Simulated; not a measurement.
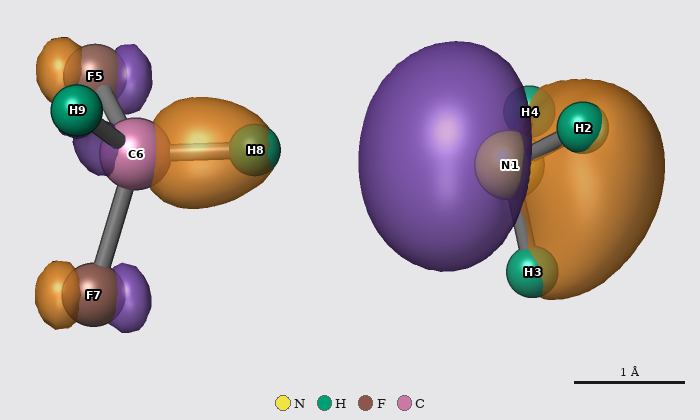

NH₃···CH₂F₂ (SMILES N.FCF). The HOMO at ±0.15 Å⁻³ᐟ² (orange and purple are the two phases), seen at a tilt.

Geometry: PBE0-D4/def2-TZVP.

The calculation used RKS PBE0-D4/def2-TZVPPD.

```yaml
atoms:
  - { symbol: N, position_ang: [0.0222, -0.0201, -1.8047] }
  - { symbol: H, position_ang: [0.7597, -0.2978, -2.4408] }
  - { symbol: H, position_ang: [-0.7934, -0.5752, -2.0347] }
  - { symbol: H, position_ang: [-0.2066, 0.9435, -2.0176] }
  - { symbol: F, position_ang: [-0.1300, 1.2562, 1.9541] }
  - { symbol: C, position_ang: [0.1096, -0.0381, 1.6222] }
  - { symbol: F, position_ang: [-0.9744, -0.7729, 1.9796] }
  - { symbol: H, position_ang: [0.2447, -0.1075, 0.5391] }
  - { symbol: H, position_ang: [0.9682, -0.3882, 2.2027] }
```

Where does this orbital lie, and at what energy?

By Hirshfeld shares it lies mainly on N1 (about 70 %); largely a lone pair of N1. Its energy is −8.08 eV.

Cost: the PBE0-D4/def2-TZVPPD run behind this (9 atoms in its input) took 2 s (wall time) on 4 threads of Arm Neoverse V1. Command: `dft run in.yaml --threads 4 --pin off --events-out ev --progress --plain --max-ram 9574MiB`. The host was shared, and the program was a development build.
